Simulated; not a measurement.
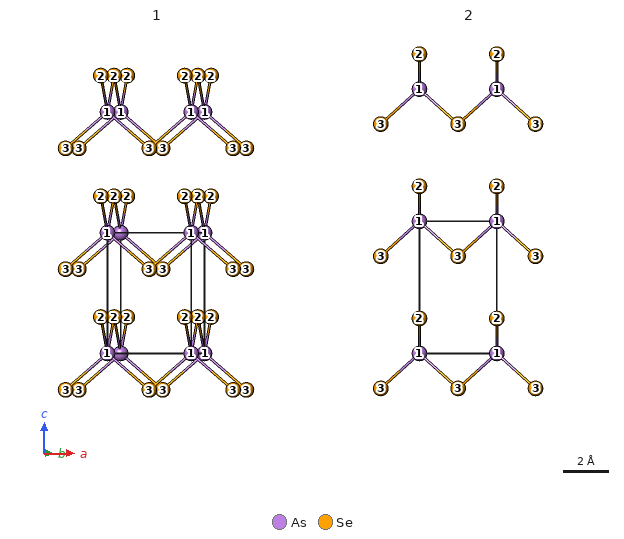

Two geometries of crystalline AsSe2 (a generated structure, set up in C222) (coarse preliminary run), drawn at one scale. One is the start of a relaxation, the other its converged end. Style: ball-and-stick. Shown: the cell of the calculation, repeated 1 × 1 × 2 with one cell outlined, along the b axis.

Computed with DFT PBE, scalar-relativistic, plane waves, PAW. Set-up: plane-wave cutoff 420 eV; k-point mesh 6 × 6 × 4; occupations gaussian; smearing width 0.1 eV; no spin polarisation; cell and atoms relaxed; force threshold 0.04 eV/Å; at most 70 steps.

Question: Which of the two is the end point?

Answer: Structure 1 is the relaxed one. After 9 accepted moves (12 points after the start) the energy has fallen by 0.268 eV per cell of the calculation. The largest force component goes from 0.89 to 0.019 eV/Å. The pressure goes from 6.11 to −0.10 GPa. The line search rejected the trial step at point 6 of the run, counted from 0. At 2 points the geometry stayed and the basis and grid were re-selected for the new cell (energy shift of 14.9 meV per cell of the calculation at most each time). The largest moves relative to the cell, 0.20 Å, are those of Se2 and Se3. Se3 goes along −c. As stays in place. The volume changes by +4.5 %, with a = b 3.659 → 3.816 Å (+4.3 %), c 5.943 → 5.429 Å (−8.6 %), γ 108.1° → 90.1°. Some distances before and after: As1–Se2 2.412 → 2.515 Å. Among the angles between lasting bonds that change: Se2–As1–Se3 127.1° → 115.2°, Se2–As1–Se3 104.3° → 115.0°. The space group, which depends on the tolerance, stays C222 (No. 21). Cost: 84 s on 1 thread of Arm Neoverse V2 (shared host), peak memory 0.36 GiB.

Limits of the set-up: without a dispersion correction the spacing of layers or molecules that only dispersion holds together is unreliable.
